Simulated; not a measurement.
# The atoms of 63SiO₂–14B₂O₃–11Na₂O–11CaO (mol %) glass

A 63SiO₂–14B₂O₃–11Na₂O–11CaO (mol %) glass at 2.50 g/cm³. The cell comes from a melt at 3000 K, run with Guillot and Sator's pair potential (2007) with the boron terms of Wang and co-workers (2018) and cooled to 300 K at 30 K/ps; the structure is a snapshot at 300 K. The frame is the periodic cell; solids at its faces reach over the edge.

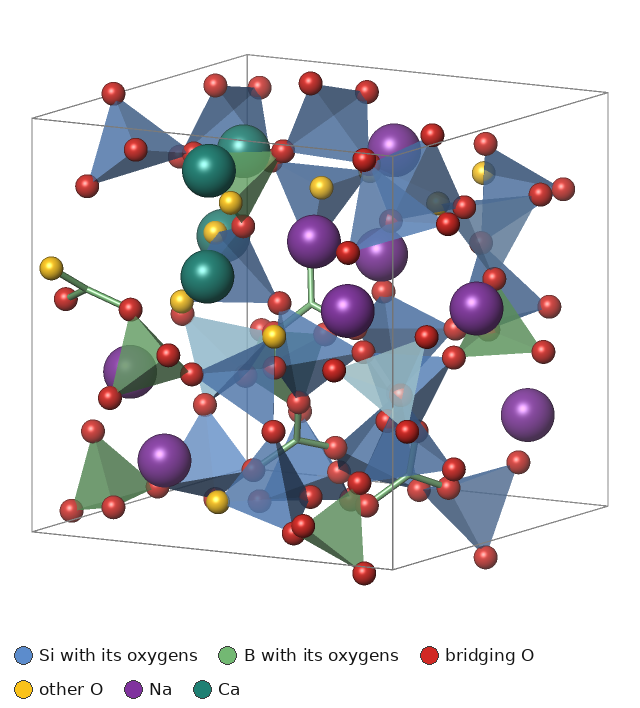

Each solid has a Si or B atom inside and that atom's oxygens at its corners; atoms with fewer than four oxygens are drawn with sticks. 57 of the 67 oxygens (red) bridge: they belong to two or more such atoms. The other 10 (yellow) don't. Neighbouring groups share one corner each, never an edge.

Unless a measurement is named, the values are calculated.

Run time: 26 s on 8 threads of Arm Neoverse N1, shared host (SCF, PBE, Na8Ca4Si22B10O67, 111 atoms, k-mesh 1×1×1, cutoff 420 eV).
